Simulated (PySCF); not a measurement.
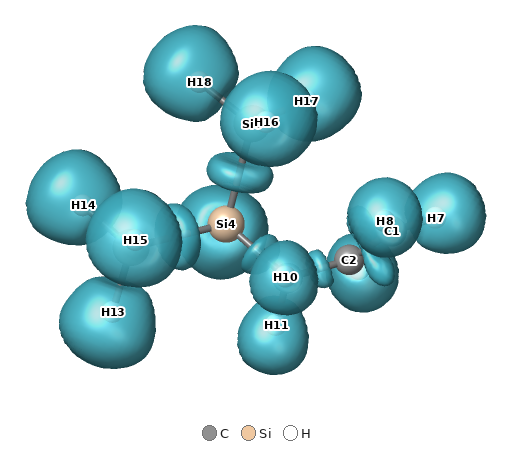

Figure. C₃H₁₂Si₃ (SMILES C=CC[SiH]([SiH3])[SiH3]). Isosurface of the electron localisation function at 0.85 (cyan), seen at a tilt. Only the valence region is drawn (cores and ρ < 0.01 e/Å³ removed).

Geometry: PBE0-D3(BJ)/def2-SVP.

Method: PBE0/pcSseg-1, SCF density, gas phase, non-relativistic in PySCF.

Input file:

```
{"job": {"kind": "nmr", "xc": "PBE0", "basis": "pcSseg-1"}, "charge": 0, "multiplicity": 1}
C      2.714334     0.944272     0.226648
C      2.038626     0.228048    -0.676517
C      1.046092    -0.840529    -0.362386
Si    -0.740045    -0.218552    -0.626138
Si    -2.281896    -1.836480     0.087053
Si    -1.060795     1.726096     0.645577
H      3.396591     1.742277    -0.075702
H      2.609002     0.757202     1.300688
H      2.175746     0.460415    -1.740806
H      1.127804    -1.159762     0.689960
H      1.195529    -1.732604    -0.994051
H     -0.970000     0.083388    -2.077043
H     -2.103275    -3.127025    -0.650379
H     -3.684105    -1.356939    -0.115184
H     -2.075977    -2.097299     1.547025
H     -0.610455     1.457785     2.048362
H     -0.296582     2.892170     0.108105
H     -2.514314     2.081340     0.680921
```

Launched as:

```sh
OMP_NUM_THREADS=1 python probes_run.py task.json out
```

What do the ELF domains correspond to?

Answer. The surface consists of two regions between bonded C–C atoms (shared pairs), one region between bonded C–Si atoms (shared pairs), two regions between bonded Si–Si atoms (shared pairs) and twelve regions around hydrogen nuclei.

Values along some short contacts:
C–C (1.34 Å): the ELF peaks at about 0.90 between the atoms (a multiple bond). C–Si (1.91 Å): the ELF peaks at about 0.95 between the atoms, as expected for a shared electron pair.

Timing: the PBE0/pcSseg-1 NMR shielding run behind this (18 atoms in its input) took 28 s of wall time on one thread of Arm Neoverse V2, with a peak memory of 1 GiB. The host was shared with other jobs.
